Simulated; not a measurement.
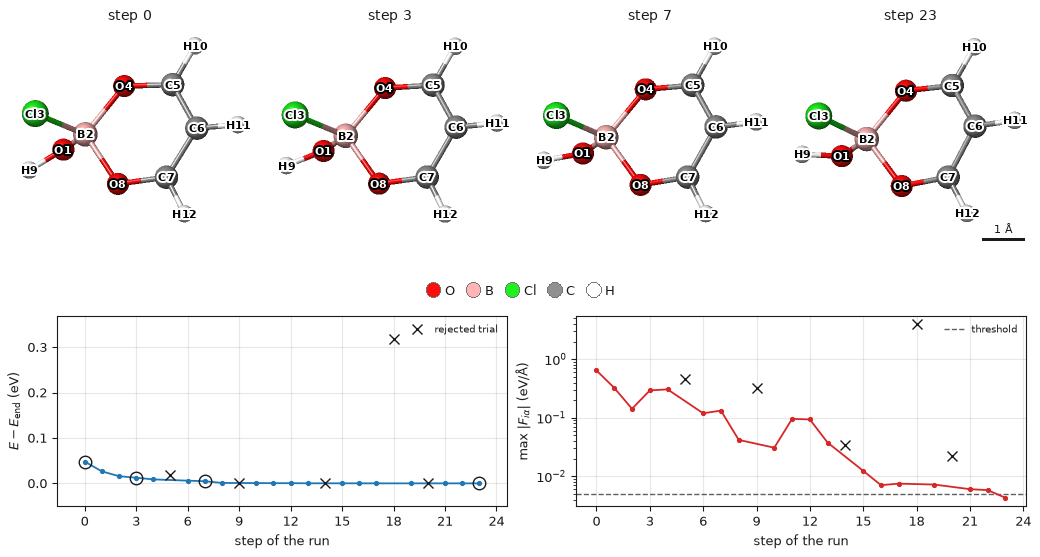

Frames of a relaxation of C3H4BClO3, marked on the history of the run. Style: ball-and-stick. Shown at a tilt.

The start comes from GFN2-xTB.

Theory: RKS PBE0-D4/def2-TZVP. Set-up: force threshold 0.005 eV/Å; at most 150 steps.

### What happens along the run?

The energy falls by 0.048 eV in 18 accepted moves (23 points after the start). The largest force component goes from 0.65 to 0.0043 eV/Å. The line search rejected the trial steps at points 5, 9, 14, 18, 20 of the run, counted from 0. The largest move after the best rigid fit is that of H9, 0.41 Å. By element the largest moves are H 0.41 Å, O 0.16 Å, B 0.12 Å, C 0.11 Å, Cl 0.10 Å. Near-neighbour distances that change, for instance: B2–O8 1.572 → 1.522 Å, B2–O4 1.499 → 1.521 Å, O1–B2 1.372 → 1.383 Å, C6–C7 1.391 → 1.383 Å. Bond angles that change, for instance: Cl3–B2–O8 102.9° → 106.8°, B2–O1–H9 116.4° → 112.6°. Among other motions, torsion angles change about O1–B2 by about 35°. From step 0 to 3: H9 moves most (0.13 Å), energy −0.036 eV. From step 3 to 7: H9 moves most (0.14 Å), energy −0.008 eV. From step 7 to 23: H9 moves most (0.15 Å), energy −0.005 eV.

A run of the PBE0-D4/def2-TZVP relaxation behind this (12 atoms in its input) took 75 s of wall time on 8 threads of AMD EPYC 7B13. Command: `dft run in.yaml --threads 8 --pin off --events-out ev --progress --plain --max-ram 18278MiB`. The host was shared with other jobs. The program was a development build.
